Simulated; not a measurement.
## Geometry relaxation, with input and output: MoH$_{2}$O$_{4}$

The run: geometry relaxation of MoH$_{2}$O$_{4}$, SMILES [O]=[Mo](=[O])([OH])[OH]. Method and program: HF/3-21G, RHF.

The geometry comes from this level: PBE0-D4/def2-TZVP. Figures and captions count atoms from 1; the log counts them from 0 in places.

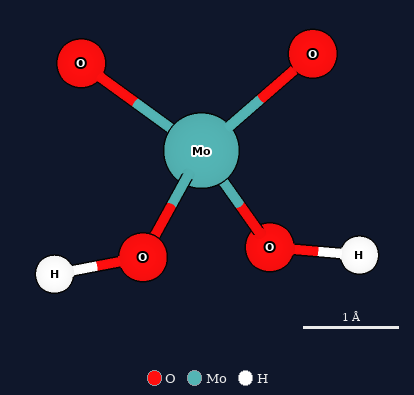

Fig. 1: The starting structure (ball-and-stick view, seen at a tilt). Sticks mark near contacts.

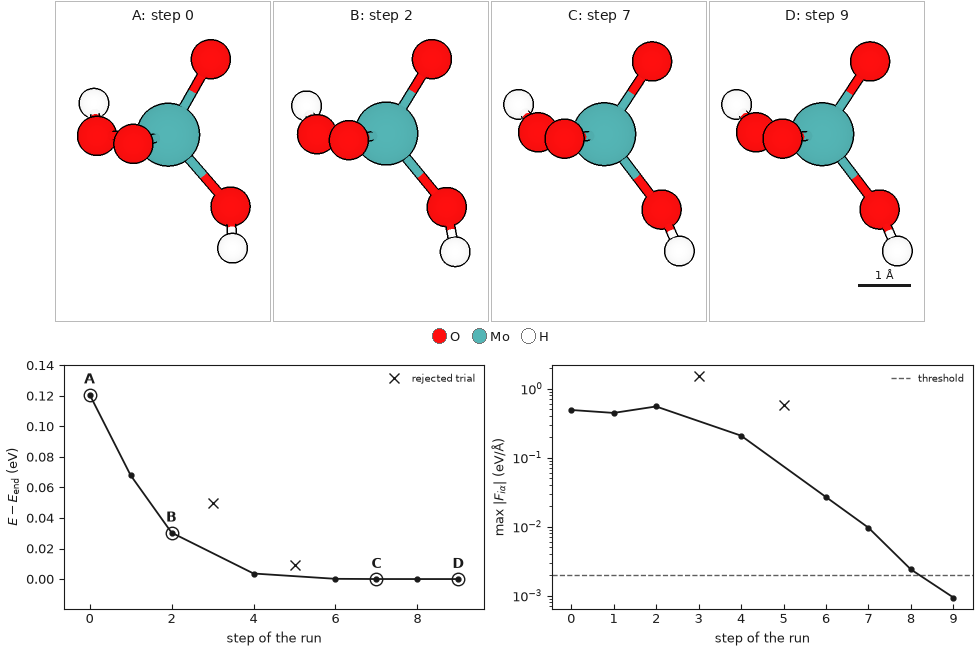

Fig. 2: Frames of the relaxation (ball-and-stick view, seen at a tilt) above the curves, on which the letters mark them (the first geometry is step 0 here and step 1 in the log).

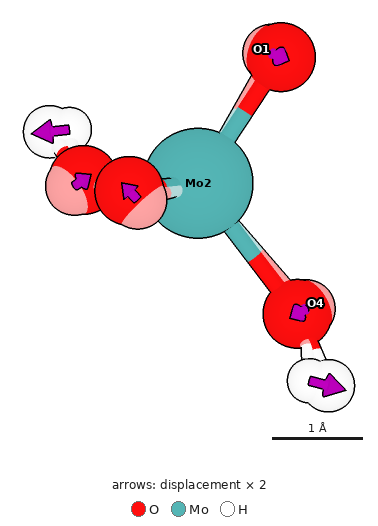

Fig. 3: Start (faint) and end (solid) with the displacements as pink arrows, magnified 2 times (ball-and-stick view, seen at a tilt). The two geometries are laid on each other by the best rigid fit. The largest moves after the best rigid fit, 0.22 Å, are those of H6 and H7. Largest moves by element: H 0.22 Å, O 0.14 Å, Mo 0.01 Å. Among the contacts that change: Mo2–O4 1.869 → 1.849 Å, Mo2–O3 1.675 → 1.682 Å. Among the angles that change: Mo2–O4–H6 123.2° → 144.1°, O1–Mo2–O3 109.2° → 107.0°. After 9 geometry steps the energy has fallen by 0.121 eV. Largest force component: 0.49 eV/Å at the start, 0.00094 eV/Å at the end. The line search rejected the trial steps at points 3, 5 (counted from 0) and went back. (Atoms are counted from 1 in the order of the input.)

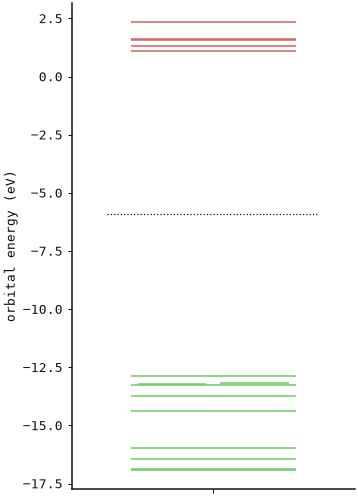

Fig. 4: Orbital energies near the frontier; the dotted line parts filled from empty levels, and levels within 0.02 eV of each other stand side by side. Highest filled −12.88 eV, lowest empty 1.09 eV, 13.97 eV apart.

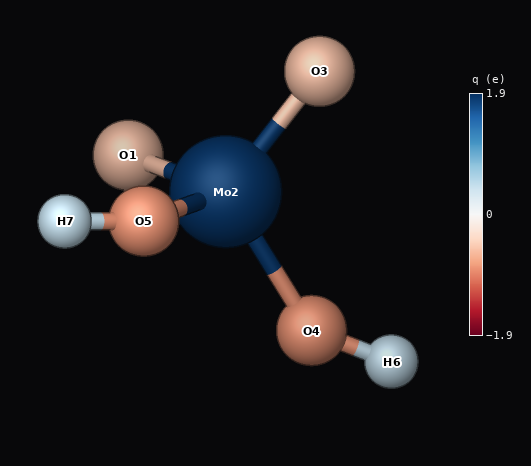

Fig. 5: Mulliken charges, as the colour of each atom (ball-and-stick view, seen at a tilt; atoms are numbered from 1 in the order of the input). By element: O −0.83 to −0.54, Mo +1.83 and H +0.45 e.

The input that produced these results follows, with the program's output.

## The input
```yaml
crystal:
  periodic: [false, false, false]
  atoms:
    - {symbol: O, position_ang: [0.052590, -1.899690, -0.237080]}
    - {symbol: Mo, position_ang: [0.095070, -0.287340, 0.216430]}
    - {symbol: O, position_ang: [0.633380, -0.173900, 1.799000]}
    - {symbol: O, position_ang: [-1.628350, 0.423020, 0.074620]}
    - {symbol: O, position_ang: [1.271080, 0.657000, -0.888140]}
    - {symbol: H, position_ang: [-2.030050, 0.970480, 0.754330]}
    - {symbol: H, position_ang: [1.606280, 0.310450, -1.719170]}
basis:
  gaussian:
    orbitals: 3-21G.json
hamiltonian:
  xc: hf
relax:
  f_tol: 0.002
output: {orbitals: {seedname: orbitals}}
```

Command:
```bash
dft run in.yaml --threads 1 --pin off --max-ram 3480MiB --events-out events.jsonl --progress --plain --runs-dir runs
```

## Log
```
The last accepted step is kept in runs//last_step.txt (removed where the run ends without a failure and the disk answers)
Functional definition: HF
  name "HF"
  exchange = exact_x
  correlation = 0
918 factors; integrals over basis functions are off by at most 1.7e-4 eV
mean field evaluation 1: about -115790.8196 eV, gradient 7.9e1 eV
mean field evaluation 2: about -115790.9625 eV, gradient 7.9e1 eV
mean field evaluation 4: about -115803.0481 eV, gradient 1.3e1 eV
mean field evaluation 8: about -115803.3370 eV, gradient 9.6e-1 eV
mean field -115803.34288919 eV, -4255.6943568526 hartree, gradient 4.3e-5 eV, S^2 0.000000; 0 other end points of the search recorded, 0 dependent functions left out
the calculation of the forces begins
reference -115803.34288919 eV, -4255.6943568526 hartree; 38, 38 occupied and 41, 41 virtual orbitals, 918 factors
relax step   1: F+E_penalty+E_count = -115803.34288919 eV  Δ(F+E_penalty+E_count) = +0.000e0 eV  max|allowed force component| = 4.905e-1 eV/Å  Δτ_max = 0.0000 Å  (54 SCF iters, accepted)
these checks for a lower state are left out or cut short: starts, cluster_reference, orbital_swaps, neighbouring_geometries, increment
918 factors; integrals over basis functions are off by at most 1.7e-4 eV
mean field evaluation 16: about -115803.1197 eV, gradient 4.4e0 eV
mean field -115803.39573819 eV, -4255.6962990176 hartree, gradient 1.5e-5 eV, S^2 0.000000; 0 other end points of the search recorded, 0 dependent functions left out
the calculation of the forces begins
reference -115803.39573819 eV, -4255.6962990176 hartree; 38, 38 occupied and 41, 41 virtual orbitals, 918 factors
relax step   2: F+E_penalty+E_count = -115803.39573819 eV  Δ(F+E_penalty+E_count) = -5.285e-2 eV  max|allowed force component| = 4.447e-1 eV/Å  Δτ_max = 0.0569 Å  (55 SCF iters, accepted)
these checks for a lower state are left out or cut short: starts, cluster_reference, orbital_swaps, neighbouring_geometries, increment
918 factors; integrals over basis functions are off by at most 1.8e-4 eV
mean field evaluation 32: about -115803.4333 eV, gradient 1.6e-5 eV
mean field -115803.43334689 eV, -4255.6976811117 hartree, gradient 1.6e-5 eV, S^2 0.000000; 0 other end points of the search recorded, 0 dependent functions left out
the calculation of the forces begins
reference -115803.43334689 eV, -4255.6976811117 hartree; 38, 38 occupied and 41, 41 virtual orbitals, 918 factors
relax step   3: F+E_penalty+E_count = -115803.43334689 eV  Δ(F+E_penalty+E_count) = -3.761e-2 eV  max|allowed force component| = 5.515e-1 eV/Å  Δτ_max = 0.0770 Å  (49 SCF iters, accepted)
these checks for a lower state are left out or cut short: starts, cluster_reference, orbital_swaps, neighbouring_geometries, increment
918 factors; integrals over basis functions are off by at most 1.8e-4 eV
mean field -115803.41402723 eV, -4255.6969711274 hartree, gradient 1.5e-5 eV, S^2 0.000000; 0 other end points of the search recorded, 0 dependent functions left out
the calculation of the forces begins
reference -115803.41402723 eV, -4255.6969711274 hartree; 38, 38 occupied and 41, 41 virtual orbitals, 918 factors
relax step   4: F+E_penalty+E_count = -115803.41402723 eV  Δ(F+E_penalty+E_count) = +1.932e-2 eV  max|allowed force component| = 1.522e0 eV/Å  Δτ_max = 0.1511 Å  (50 SCF iters, rejected (line search))
these checks for a lower state are left out or cut short: starts, cluster_reference, orbital_swaps, neighbouring_geometries, increment
918 factors; integrals over basis functions are off by at most 1.8e-4 eV
mean field -115803.46010985 eV, -4255.6986646325 hartree, gradient 1.6e-5 eV, S^2 0.000000; 0 other end points of the search recorded, 0 dependent functions left out
the calculation of the forces begins
reference -115803.46010985 eV, -4255.6986646325 hartree; 38, 38 occupied and 41, 41 virtual orbitals, 918 factors
relax step   5: F+E_penalty+E_count = -115803.46010985 eV  Δ(F+E_penalty+E_count) = -2.676e-2 eV  max|allowed force component| = 2.083e-1 eV/Å  Δτ_max = 0.0733 Å  (50 SCF iters, accepted)
these checks for a lower state are left out or cut short: starts, cluster_reference, orbital_swaps, neighbouring_geometries, increment
918 factors; integrals over basis functions are off by at most 1.9e-4 eV
mean field -115803.45434954 eV, -4255.6984529449 hartree, gradient 1.6e-5 eV, S^2 0.000000; 0 other end points of the search recorded, 0 dependent functions left out
the calculation of the forces begins
reference -115803.45434954 eV, -4255.6984529449 hartree; 38, 38 occupied and 41, 41 virtual orbitals, 918 factors
relax step   6: F+E_penalty+E_count = -115803.45434954 eV  Δ(F+E_penalty+E_count) = +5.760e-3 eV  max|allowed force component| = 5.875e-1 eV/Å  Δτ_max = 0.0735 Å  (51 SCF iters, rejected (line search))
these checks for a lower state are left out or cut short: starts, cluster_reference, orbital_swaps, neighbouring_geometries, increment
918 factors; integrals over basis functions are off by at most 1.8e-4 eV
mean field evaluation 64: about -115803.4636 eV, gradient 1.4e-3 eV
mean field -115803.46359831 eV, -4255.6987928311 hartree, gradient 1.6e-5 eV, S^2 0.000000; 0 other end points of the search recorded, 0 dependent functions left out
the calculation of the forces begins
reference -115803.46359831 eV, -4255.6987928311 hartree; 38, 38 occupied and 41, 41 virtual orbitals, 918 factors
relax step   7: F+E_penalty+E_count = -115803.46359831 eV  Δ(F+E_penalty+E_count) = -3.488e-3 eV  max|allowed force component| = 2.685e-2 eV/Å  Δτ_max = 0.0351 Å  (55 SCF iters, accepted)
these checks for a lower state are left out or cut short: starts, cluster_reference, orbital_swaps, neighbouring_geometries, increment
918 factors; integrals over basis functions are off by at most 1.9e-4 eV
mean field -115803.46372851 eV, -4255.6987976158 hartree, gradient 1.6e-5 eV, S^2 0.000000; 0 other end points of the search recorded, 0 dependent functions left out
the calculation of the forces begins
reference -115803.46372851 eV, -4255.6987976158 hartree; 38, 38 occupied and 41, 41 virtual orbitals, 918 factors
relax step   8: F+E_penalty+E_count = -115803.46372851 eV  Δ(F+E_penalty+E_count) = -1.302e-4 eV  max|allowed force component| = 9.647e-3 eV/Å  Δτ_max = 0.0169 Å  (56 SCF iters, accepted)
these checks for a lower state are left out or cut short: starts, cluster_reference, orbital_swaps, neighbouring_geometries, increment
918 factors; integrals over basis functions are off by at most 1.9e-4 eV
mean field -115803.46374217 eV, -4255.6987981178 hartree, gradient 1.6e-5 eV, S^2 0.000000; 0 other end points of the search recorded, 0 dependent functions left out
the calculation of the forces begins
reference -115803.46374217 eV, -4255.6987981178 hartree; 38, 38 occupied and 41, 41 virtual orbitals, 918 factors
relax step   9: F+E_penalty+E_count = -115803.46374217 eV  Δ(F+E_penalty+E_count) = -1.366e-5 eV  max|allowed force component| = 2.394e-3 eV/Å  Δτ_max = 0.0011 Å  (52 SCF iters, accepted)
these checks for a lower state are left out or cut short: starts, cluster_reference, orbital_swaps, neighbouring_geometries, increment
918 factors; integrals over basis functions are off by at most 1.9e-4 eV
mean field evaluation 96: about -115803.4637 eV, gradient 1.6e-5 eV
mean field -115803.46374230 eV, -4255.6987981224 hartree, gradient 1.6e-5 eV, S^2 0.000000; 0 other end points of the search recorded, 0 dependent functions left out
the calculation of the forces begins
reference -115803.46374230 eV, -4255.6987981224 hartree; 38, 38 occupied and 41, 41 virtual orbitals, 918 factors
relax step  10: F+E_penalty+E_count = -115803.46374230 eV  Δ(F+E_penalty+E_count) = -1.240e-7 eV  max|allowed force component| = 9.395e-4 eV/Å  Δτ_max = 0.0003 Å  (52 SCF iters, accepted)
918 factors; integrals over basis functions are off by at most 1.9e-4 eV
mean field -115803.46374230 eV, -4255.6987981224 hartree, gradient 1.6e-5 eV, S^2 0.000000; 1 other end points of the search recorded, 0 dependent functions left out
the calculation of the forces begins
reference -115803.46374230 eV, -4255.6987981224 hartree; 38, 38 occupied and 41, 41 virtual orbitals, 918 factors
Total energy: -115803.46374230 eV, -4255.6987981224 hartree
Atom 0 at    -0.054898    -1.929521    -0.153829 Å, force     0.000196     0.000940     0.000067 eV/Å
Atom 1 at     0.098484    -0.297739     0.224240 Å, force     0.000167    -0.000633     0.000578 eV/Å
Atom 2 at     0.763377    -0.212013     1.766882 Å, force    -0.000487     0.000024    -0.000841 eV/Å
Atom 3 at    -1.569232     0.497998     0.165044 Å, force     0.000209    -0.000016     0.000135 eV/Å
Atom 4 at     1.216850     0.566917    -0.967225 Å, force    -0.000110    -0.000235     0.000079 eV/Å
Atom 5 at    -2.242059     0.933230     0.693981 Å, force     0.000048    -0.000064    -0.000027 eV/Å
Atom 6 at     1.787478     0.441147    -1.729104 Å, force    -0.000024    -0.000016     0.000009 eV/Å
Dipole moment:    -0.147852     0.447171    -0.336773 e Å
```

## Trajectory as extended XYZ (Å, eV, eV/Å), 10 frames, from step=1 to step=10
```
7
Properties=species:S:1:pos:R:3:forces:R:3 step=1 energy=-115803.34289
O     0.0526   -1.8997   -0.2371    0.0043  -0.4272  -0.0519
Mo    0.0951   -0.2873    0.2164   -0.0993   0.2999  -0.2253
O     0.6334   -0.1739    1.7990    0.1492  -0.0374   0.4014
O    -1.6283    0.4230    0.0746    0.3602  -0.0438   0.0981
O     1.2711    0.6570   -0.8881   -0.2667  -0.2385   0.1148
H    -2.0301    0.9705    0.7543   -0.4905   0.2384   0.0342
H     1.6063    0.3105   -1.7192    0.3427   0.2086  -0.3713
7
Properties=species:S:1:pos:R:3:forces:R:3 step=2 energy=-115803.39574
O     0.0428   -1.9245   -0.2150   -0.0105   0.0451   0.0657
Mo    0.1003   -0.3032    0.2284   -0.0835   0.2524  -0.1901
O     0.6583   -0.1947    1.8112    0.0108  -0.0462  -0.0649
O    -1.6190    0.4310    0.0884    0.3665   0.0339   0.3414
O     1.2638    0.6425   -0.8970   -0.2306  -0.4447  -0.0318
H    -2.0758    0.9942    0.7304   -0.1248  -0.0850  -0.2356
H     1.6296    0.3546   -1.7464    0.0721   0.2444   0.1153
7
Properties=species:S:1:pos:R:3:forces:R:3 step=3 energy=-115803.43335
O     0.0027   -1.9429   -0.1780    0.0218   0.2108   0.0453
Mo    0.1037   -0.3135    0.2361   -0.0197   0.0596  -0.0451
O     0.7115   -0.2156    1.8039   -0.0886  -0.0087  -0.1974
O    -1.6003    0.4381    0.1138   -0.0130   0.2952   0.4845
O     1.2523    0.6137   -0.9060    0.0387  -0.3733  -0.4256
H    -2.1427    1.0042    0.6934    0.2714  -0.3755  -0.4132
H     1.6728    0.4161   -1.7632   -0.2106   0.1917   0.5515
7
Properties=species:S:1:pos:R:3:forces:R:3 step=4 energy=-115803.41403 accepted=F
O    -0.0801   -1.9247   -0.1681    0.0918  -0.1362   0.1955
Mo    0.0997   -0.3016    0.2270   -0.2820   0.8511  -0.6421
O     0.7786   -0.1881    1.7597    0.0344  -0.2384   0.0880
O    -1.5718    0.5151    0.1833    1.5220  -0.8564  -0.8128
O     1.2178    0.5549   -0.9894   -1.2213  -0.0393   1.4769
H    -2.2542    0.9027    0.6926   -1.0404   0.6157   0.8097
H     1.8100    0.4417   -1.7050    0.8955  -0.1965  -1.1151
7
Properties=species:S:1:pos:R:3:forces:R:3 step=5 energy=-115803.46011
O    -0.0237   -1.9377   -0.1630   -0.0343  -0.0299   0.0033
Mo    0.1019   -0.3081    0.2321   -0.0321   0.0987  -0.0747
O     0.7368   -0.2177    1.7865    0.0426   0.0048   0.0158
O    -1.5719    0.4804    0.1464   -0.1383   0.0823   0.1628
O     1.2206    0.5813   -0.9461    0.1367  -0.0762  -0.1687
H    -2.2049    0.9657    0.6902    0.1429  -0.1302  -0.1467
H     1.7412    0.4361   -1.7461   -0.1174   0.0505   0.2083
7
Properties=species:S:1:pos:R:3:forces:R:3 step=6 energy=-115803.45435 accepted=F
O    -0.0770   -1.9192   -0.1576    0.0927   0.1513   0.0462
Mo    0.0947   -0.2864    0.2157   -0.0137   0.0399  -0.0306
O     0.7773   -0.1979    1.7523   -0.1258  -0.0489  -0.1228
O    -1.5897    0.4932    0.1686    0.5875  -0.2348  -0.2537
O     1.2376    0.5709   -0.9702   -0.4937  -0.0496   0.4678
H    -2.2518    0.9126    0.7099   -0.3065   0.2052   0.2489
H     1.8088    0.4268   -1.7187    0.2595  -0.0631  -0.3558
7
Properties=species:S:1:pos:R:3:forces:R:3 step=7 energy=-115803.46360
O    -0.0492   -1.9326   -0.1556   -0.0004   0.0130   0.0101
Mo    0.0996   -0.3012    0.2269    0.0097  -0.0269   0.0202
O     0.7592   -0.2133    1.7720   -0.0023  -0.0064  -0.0153
O    -1.5695    0.4901    0.1633   -0.0136   0.0103  -0.0066
O     1.2198    0.5670   -0.9595    0.0055   0.0134  -0.0110
H    -2.2329    0.9447    0.6876   -0.0057  -0.0016   0.0041
H     1.7730    0.4454   -1.7347    0.0068  -0.0018  -0.0015
7
Properties=species:S:1:pos:R:3:forces:R:3 step=8 energy=-115803.46373
O    -0.0541   -1.9296   -0.1544   -0.0017   0.0056   0.0046
Mo    0.0985   -0.2978    0.2242   -0.0021   0.0096  -0.0083
O     0.7623   -0.2117    1.7674    0.0012  -0.0025  -0.0066
O    -1.5690    0.4990    0.1648    0.0020  -0.0055   0.0034
O     1.2162    0.5671   -0.9681    0.0010  -0.0057   0.0048
H    -2.2420    0.9326    0.6950    0.0041  -0.0023  -0.0034
H     1.7881    0.4404   -1.7290   -0.0046   0.0008   0.0056
7
Properties=species:S:1:pos:R:3:forces:R:3 step=9 energy=-115803.46374
O    -0.0548   -1.9294   -0.1540   -0.0003  -0.0024  -0.0004
Mo    0.0984   -0.2976    0.2242   -0.0007   0.0016  -0.0011
O     0.7633   -0.2119    1.7668    0.0010   0.0001   0.0021
O    -1.5693    0.4981    0.1651   -0.0001   0.0001   0.0000
O     1.2169    0.5669   -0.9673    0.0003   0.0003  -0.0003
H    -2.2421    0.9331    0.6942   -0.0002   0.0001  -0.0001
H     1.7876    0.4409   -1.7290    0.0001   0.0002  -0.0002
7
Properties=species:S:1:pos:R:3:forces:R:3 step=10 energy=-115803.46374
O    -0.0549   -1.9295   -0.1538    0.0002   0.0009   0.0001
Mo    0.0985   -0.2977    0.2242    0.0002  -0.0006   0.0006
O     0.7634   -0.2120    1.7669   -0.0005   0.0000  -0.0008
O    -1.5692    0.4980    0.1650    0.0002   0.0000   0.0001
O     1.2168    0.5669   -0.9672   -0.0001  -0.0002   0.0001
H    -2.2421    0.9332    0.6940    0.0000  -0.0001   0.0000
H     1.7875    0.4411   -1.7291    0.0000   0.0000   0.0000
```

## Key numbers

- outcome: converged
- total energy: −4255.698798 hartree
- basis functions: 79
- largest force: 0.001 eV/Å
- SCF solution under orbital rotations: stable
- HOMO: −12.88 eV
- LUMO: 1.09 eV
- dipole moment: 2.78 D
- hardware: 1 thread of Arm Neoverse V1, 24 GiB of memory available, shared host
- wall time: 25 s
- peak memory: 0.17 GiB
